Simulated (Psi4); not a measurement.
# C2H3O− (SMILES C=C[O-]): HF/aug-cc-pVQZ (density fitting, sweep point 3)

Aim: the energy change on altering one bond length of C2H3O− at HF/aug-cc-pVQZ (density fitting, sweep point 3), from 2 runs. 

The calculation is run with Psi4 1.11.

## 1. Starting point

The species is C2H3O− (6 atoms), meant as a singlet with charge -1. As SMILES, `C=C[O-]`. The coordinates come from a GFN2-xTB relaxation.

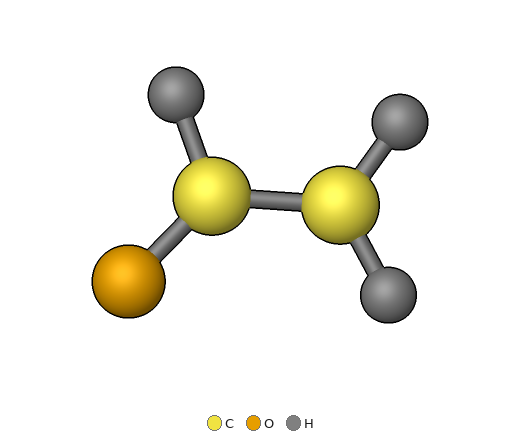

The structure, seen from a chosen angle (carbon yellow, oxygen amber, hydrogen grey).

## 2. The energy at HF/aug-cc-pVQZ (density fitting, sweep point 3)

File job.py:

```python
import psi4

psi4.set_memory(1600000000)
psi4.set_num_threads(1)
psi4.set_output_file('c2h3o.out', False)

geom = psi4.geometry("""
-1 1
C     -1.00934052     0.10648607    -0.84189189
C      0.94484417    -0.15253869     0.78767564
O      1.98591318    -2.12492144     1.63705084
H     -1.96161131    -1.51074155    -1.65315131
H     -1.70029998     1.95110443    -1.40049493
H      1.74049445     1.73061118     1.47081164
units au
symmetry c1
""")

psi4.set_options(dict(reference='rhf', puream=True, scf_type='df'))

e, wfn = psi4.energy('hf/aug-cc-pVQZ', molecule=geom, return_wfn=True)
print(f'total energy {e:.8f} hartree = {e * 27.211386:.5f} eV')
```

The run is started by

```
$ python job.py
```

c2h3o.out:

```text
[...]
  Running in c1 symmetry.
[...]
  Nuclear repulsion =   63.615231630597805
[...]
  Multiplicity = 1
[...]
  Nalpha       = 12
  Nbeta        = 12
[...]
    Number of basis functions: 378
[...]
   @DF-RHF iter   1:  -152.18620714215083   -8.02785e-01   1.61198e-03 DIIS/ADIIS
[...]
   @DF-RHF iter   8:  -152.37517826814116   -4.51916e-07   4.76216e-07 DIIS
[...]
    Orbital Energies [Eh]
    ---------------------
    Doubly Occupied:
       1A    -20.264457     2A    -11.071440     3A    -10.974063
       4A     -1.090387     5A     -0.767648     6A     -0.528645
       7A     -0.418889     8A     -0.370664     9A     -0.304298
      10A     -0.288453    11A     -0.167674    12A     -0.082581
[...]
  @DF-RHF Final Energy:  -152.37517826814116
   => Energetics <=
    Nuclear Repulsion Energy =             63.6152316305978047
    One-Electron Energy =                -339.3224167262914648
    Two-Electron Energy =                 123.3320068275525045
    Total Energy =                       -152.3751782681411555
[...]
 Multipole Moments:
 ------------------------------------------------------------------------------------
     Multipole            Electronic (a.u.)      Nuclear  (a.u.)        Total (a.u.)
 ------------------------------------------------------------------------------------
 L = 1.  Multiply by 2.5417464519 to convert [e a0] to [Debye]
 Dipole X            :          1.7761929           -1.9550132           -0.1788202
 Dipole Y            :         -1.6368007            2.1927718            0.5559711
 Dipole Z            :          1.4669720           -1.6106582           -0.1436863
 Magnitude           :                                                    0.6014368
[...]
```

On the terminal:

```text
total energy -152.37517827 hartree = -4146.33979 eV
```

It took 6.6 s on 1 thread of Intel Xeon 6975P-C (Granite Rapids), shared host; peak memory 1.1 GiB.

## 3. The distorted shape, same level

File calc.py:

```python
import psi4

psi4.set_memory('1600 MB')
psi4.set_num_threads(1)
psi4.core.set_output_file('c2h3o.out', False)

mol = psi4.geometry("""
-1 1
C     -1.16844223    -0.27007588    -0.97849452
C      0.78574245    -0.52910064     0.65107301
O      1.82681147    -2.50148338     1.50044821
H     -2.12071302    -1.88730350    -1.78975394
H     -1.85940169     1.57454248    -1.53709756
H      1.74049445     1.73061118     1.47081164
units au
symmetry c1
""")

psi4.set_options({
    'reference': 'rhf',
    'puream': True,
    'scf_type': 'df',
})

e_tot = psi4.energy("scf/aug-cc-pVQZ", molecule=mol)
print(f'scf/aug-cc-pVQZ energy: {e_tot:.10f} Eh')
```

The run is started by

```
$ python calc.py
```

c2h3o.out:

```text
[...]
  Running in c1 symmetry.
[...]
  Nuclear repulsion =   62.826596824367002
[...]
  Multiplicity = 1
[...]
  Nalpha       = 12
  Nbeta        = 12
[...]
    Number of basis functions: 378
[...]
   @DF-RHF iter   1:  -152.15721720130307   -8.76087e-01   1.63177e-03 ADIIS/DIIS
[...]
   @DF-RHF iter   8:  -152.35265229224154   -2.52650e-07   3.33874e-07 DIIS
[...]
    Orbital Energies [Eh]
    ---------------------
    Doubly Occupied:
       1A    -20.279293     2A    -11.103427     3A    -10.982834
       4A     -1.101420     5A     -0.770976     6A     -0.507921
       7A     -0.409494     8A     -0.379618     9A     -0.299992
      10A     -0.299607    11A     -0.163470    12A     -0.091239
[...]
  @DF-RHF Final Energy:  -152.35265229224154
   => Energetics <=
    Nuclear Repulsion Energy =             62.8265968243670017
    One-Electron Energy =                -337.5799569837824947
    Two-Electron Energy =                 122.4007078671739350
    Total Energy =                       -152.3526522922415438
[...]
 Multipole Moments:
 ------------------------------------------------------------------------------------
     Multipole            Electronic (a.u.)      Nuclear  (a.u.)        Total (a.u.)
 ------------------------------------------------------------------------------------
 L = 1.  Multiply by 2.5417464519 to convert [e a0] to [Debye]
 Dipole X            :          1.5822606           -1.8816416           -0.2993810
 Dipole Y            :         -2.0810096            2.3664275            0.2854180
 Dipole Z            :          1.3005857           -1.5476624           -0.2470767
 Magnitude           :                                                    0.4818084
[...]
```

The script printed:

```text
scf/aug-cc-pVQZ energy: -152.3526522922 Eh
```

It took 6.9 s on 1 thread of Intel Xeon 6975P-C (Granite Rapids), shared host; peak memory 1.1 GiB.

## 4. Summary of results

At HF/aug-cc-pVQZ (density fitting, sweep point 3):

```
                                                              quantity          value
                                             first shape: total energy  -152.37518 Eh
                                              first shape: HOMO energy       -2.25 eV
                                              first shape: LUMO energy        3.51 eV
    first shape: HOMO–LUMO gap (to an unbound level, set by the basis)        5.76 eV
                                         distorted shape: total energy  -152.35265 Eh
                                          distorted shape: HOMO energy       -2.48 eV
                                          distorted shape: LUMO energy        3.55 eV
distorted shape: HOMO–LUMO gap (to an unbound level, set by the basis)        6.03 eV
     energy change with the C2–H6 bond stretched from 1.141 to 1.369 Å       0.613 eV
```

In words: With the C2–H6 bond stretched from 1.141 to 1.369 Å the energy rises by 0.61 eV (14.1 kcal/mol). The first shape isn't relaxed at this level, so the change isn't measured from a minimum.
